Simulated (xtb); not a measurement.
**SiSbH4ClO (SMILES O[SiH](Cl)[SbH2]): levels of theory compared**

Aim: a comparison of 3 runs (GFN-FF, GFN2-xTB, GFN1-xTB) of SiSbH4ClO. 

The results are computed with xtb 6.7.1.

3 further runs of the same task are left out: 3 set aside as unsound or not needed.

**1. The molecule**

SiSbH4ClO: 8 atoms, total charge 0, spin state singlet. As SMILES, `O[SiH](Cl)[SbH2]`. The shape comes from GFN2-xTB, which is rough for such elements, and wasn't checked as a minimum. This is one conformer, not always the lowest.

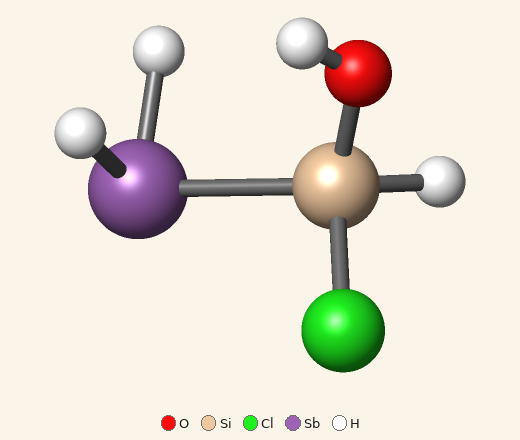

Viewed from a chosen angle; oxygen red, silicon light orange, chlorine green, antimony purple, hydrogen white.

**2. Energy and gradient at GFN-FF (run 1)**

struc.xyz reads:

```xyz
8
start
O     -1.444610     0.192460     0.675590
Si    -0.496210     0.384740    -0.625660
Cl    -0.098290     2.366180    -0.883710
Sb     1.772480    -0.742070    -0.405790
H     -1.127690     0.276700     1.572290
H     -1.427540    -0.028180    -1.659320
H      0.999660    -2.168010     0.091400
H      1.822190    -0.281810     1.235200
```

On the command line:

```sh
$ xtb --grad --gff -- struc.xyz > out.txt 2> xtb.err
```

What it wrote:

```text
* xtb version 6.7.1
[...]
         ::                     SUMMARY                     ::
         :::::::::::::::::::::::::::::::::::::::::::::::::::::
         :: total energy              -0.615471311178 Eh    ::
         :: gradient norm              0.041022190095 Eh/a0 ::
         ::.................................................::
         :: bond energy               -0.595906435917 Eh    ::
         :: angle energy               0.013889956521 Eh    ::
         :: torsion energy             0.000120022932 Eh    ::
         :: repulsion energy           0.048536860429 Eh    ::
         :: electrostat energy        -0.077396006703 Eh    ::
         :: dispersion energy         -0.004598860783 Eh    ::
         :: HB energy                 -0.000000135106 Eh    ::
         :: XB energy                  0.000000000000 Eh    ::
         :: bonded atm energy         -0.000116712551 Eh    ::
         :: external energy            0.000000000000 Eh    ::
         :: add. restraining           0.000000000000 Eh    ::
         :: total charge              -0.000000000000 e     ::
[...]
molecular dipole:
                 x           y           z       tot (Debye)
 q only:        0.858      -0.926       0.072       3.214
           -------------------------------------------------
          | TOTAL ENERGY               -0.615471311178 Eh   |
          | GRADIENT NORM               0.041022190095 Eh/α |
           -------------------------------------------------
########################################################################
[WARNING] Runtime exception occurred
-1- gfnff_setup: Could not read topology file.
########################################################################
[...]
```

Standard error:

```text
normal termination of xtb
```

Wall time 0.043 s (1 thread of Intel Xeon Platinum 8488C (Sapphire Rapids), shared host).

**3. Energy and gradient at GFN2-xTB (run 2)**

.CHRG reads:

```
0
```

.UHF reads:

```
0
```

coord reads:

```
$coord
     -2.729917256896      0.363696689945      1.276680072536  o
     -0.937701000301      0.727053229189     -1.182326047133  si
     -0.185741180789      4.471432161567     -1.669969873593  cl
      3.349501761377     -1.402309065301     -0.766831964112  sb
     -2.131025253479      0.522887218684      2.971197488488  h
     -2.697659631948     -0.053252482192     -3.135660353114  h
      1.889083617743     -4.096945135450      0.172720967791  h
      3.443440047032     -0.532543719181      2.334189709138  h
$end
```

On the command line:

```sh
$ xtb coord --gfn 2 --grad > run.log 2> xtb.err
```

What it wrote:

```text
* xtb version 6.7.1
[...]
          :  # basis functions                  38          :
[...]
          :  # electrons                        26          :
[...]
          :  Hamiltonian                  GFN2-xTB          :
[...]
          :  net charge                          0          :
          :  unpaired electrons                  0          :
[...]
   *** convergence criteria satisfied after 15 iterations ***
[...]
         ::                     SUMMARY                     ::
         :::::::::::::::::::::::::::::::::::::::::::::::::::::
         :: total energy             -14.673012896433 Eh    ::
         :: gradient norm              0.000615068954 Eh/a0 ::
         :: HOMO-LUMO gap              3.838055963279 eV    ::
         ::.................................................::
         :: SCC energy               -14.729905919923 Eh    ::
         :: -> isotropic ES            0.045916751960 Eh    ::
         :: -> anisotropic ES          0.000687528475 Eh    ::
         :: -> anisotropic XC         -0.000096677827 Eh    ::
         :: -> dispersion             -0.006533884050 Eh    ::
         :: repulsion energy           0.056893023490 Eh    ::
         :: add. restraining           0.000000000000 Eh    ::
         :: total charge               0.000000000000 e     ::
         :::::::::::::::::::::::::::::::::::::::::::::::::::::
[...]
        13        2.0000           -0.3638860              -9.9018 (HOMO)
        14                         -0.2228401              -6.0638 (LUMO)
[...]
          | TOTAL ENERGY              -14.673012896433 Eh   |
          | GRADIENT NORM               0.000615068954 Eh/α |
          | HOMO-LUMO GAP               3.838055963279 eV   |
           -------------------------------------------------
[...]
```

Standard error:

```text
normal termination of xtb
```

It took 0.047 s on 1 thread of Intel Xeon Platinum 8488C (Sapphire Rapids), shared host.

**4. Energy and forces at GFN1-xTB (run 3)**

.CHRG is that of step 3.

.UHF is that of step 3.

coord is that of step 3.

On the command line:

```sh
$ xtb --gfn 1 --grad -P 1 -- coord | tee run.log
```

What it wrote:

```text
* xtb version 6.7.1
[...]
          :  # basis functions                  42          :
[...]
          :  # electrons                        26          :
[...]
          :  Hamiltonian                  GFN1-xTB          :
[...]
          :  net charge                          0          :
          :  unpaired electrons                  0          :
[...]
   *** convergence criteria satisfied after 10 iterations ***
[...]
         ::                     SUMMARY                     ::
         :::::::::::::::::::::::::::::::::::::::::::::::::::::
         :: total energy             -15.628244187987 Eh    ::
         :: gradient norm              0.021003216301 Eh/a0 ::
         :: HOMO-LUMO gap              4.568104769947 eV    ::
         ::.................................................::
         :: SCC energy               -15.697812529230 Eh    ::
         :: -> electrostatic           0.042355310952 Eh    ::
         :: repulsion energy           0.072958812577 Eh    ::
         :: dispersion energy         -0.003390471335 Eh    ::
         :: halogen bond corr.         0.000000000000 Eh    ::
         :: add. restraining           0.000000000000 Eh    ::
         :: total charge              -0.000000000000 e     ::
         :::::::::::::::::::::::::::::::::::::::::::::::::::::
[...]
        13        2.0000           -0.3831881             -10.4271 (HOMO)
        14                         -0.2153133              -5.8590 (LUMO)
[...]
          | TOTAL ENERGY              -15.628244187987 Eh   |
          | GRADIENT NORM               0.021003216301 Eh/α |
          | HOMO-LUMO GAP               4.568104769947 eV   |
           -------------------------------------------------
[...]
```

Standard error:

```text
normal termination of xtb
```

It took 0.047 s on 1 thread of Intel Xeon Platinum 8488C (Sapphire Rapids), shared host.

**5. All runs side by side**

```csv
run,level,energy (Eh),dipole moment (D),dispersion energy (kJ/mol),largest force (eV/Å),wall time
1,GFN-FF,-0.615471,3.21,-12.07,1.159,0.043 s
2,GFN2-xTB,-14.673013,1.34,-17.15,0.017,0.047 s
3,GFN1-xTB,-15.628244,2.31,-8.90,0.636,0.047 s
```

**6. What came out**

| quantity | value |
| --- | --- |
| run 3: total energy | -15.62824 Eh |
| run 3: dipole moment | 2.31 D |
| run 3: HOMO energy | -10.43 eV |
| run 3: LUMO energy | -5.86 eV |
| run 3: HOMO–LUMO gap | 4.57 eV |
| run 3: dispersion energy | -8.90 kJ/mol |
| run 3: largest force on an atom | 0.636 eV/Å |

What this shows: The dipole moment (its size) runs from 1.34 D (GFN2-xTB) to 3.21 D (GFN-FF). Force-field and semi-empirical energies have zeros of their own, so their totals don't compare. All runs together took 0.14 s, the longest 0.047 s.
